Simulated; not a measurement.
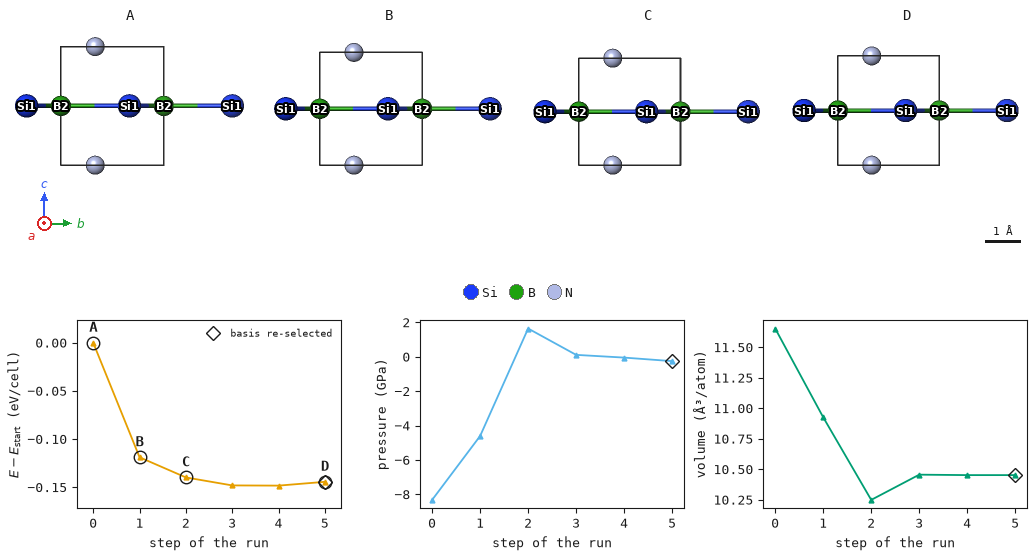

Frames of a relaxation of crystalline SiBN (a generated structure, set up in P-6m2) (coarse preliminary run), marked on the history of the run. The picture is a ball-and-stick view of the cell of the calculation, seen along the a axis.

Computed with an electronic-structure code, DFT PBE, scalar-relativistic, plane waves, PAW. Set-up: plane-wave cutoff 420 eV; k-point mesh 6 × 6 × 6; occupations gaussian; smearing width 0.1 eV; collinear spin; cell and atoms relaxed; force threshold 0.04 eV/Å; at most 70 steps.

Describe the path.

No atom moves by more than 0.005 Å relative to the cell. Cell: a = b 3.433 → 3.386 Å (−1.4 %), c 3.426 → 3.157 Å (−7.8 %). Volume −10.3 %. Some distances before and after: B–Si 1.982 → 1.955 Å. The space group stays P-6m2 (No. 187). Over 4 accepted moves (5 points after the start) the energy falls by 0.144 eV per cell of the calculation. All forces vanish by symmetry, so only the cell relaxes. The pressure goes from −8.32 to −0.25 GPa. The SCF was repeated once at an unchanged geometry on a basis and grid sized afresh for the cell, which shifted the energy by 3.9 meV per cell of the calculation at most. The program noted that the starting moments weren't kept. The run may lie on a higher electronic state than the lowest, so the end point isn't shown to be the ground-state structure. Energy changes below include the shifts from bases selected anew. From step 0 to 1: volume −6.2 %, energy −0.119 eV per cell of the calculation. From step 1 to 2: volume −6.2 %, energy −20.9 meV per cell of the calculation. From step 2 to 5: volume +2.0 %, energy −4.6 meV per cell of the calculation.

| step | E − E(0), meV/atom | pressure, GPa | volume, Å³/atom | note |
| --- | --- | --- | --- | --- |
| 0 | 0.00 | -8.32 | 11.654 |  |
| 1 | -39.61 | -4.60 | 10.927 |  |
| 2 | -46.58 | 1.65 | 10.250 |  |
| 3 | -49.34 | 0.12 | 10.457 |  |
| 4 | -49.41 | -0.04 | 10.453 |  |
| 5 | -48.10 | -0.25 | 10.453 | same geometry, new basis |

The PBE cell relaxation behind this (3 atoms in its input) took 30 s (wall time) on one thread of Arm Neoverse V2, with a peak memory of 0.29 GiB. Launch command: `dft run input.yaml --threads 1 --pin off --max-ram 2560MiB --backend cpu --events-out ev --progress --plain --runs-dir out`. The host was shared, so the time is rough. The program was a development build.
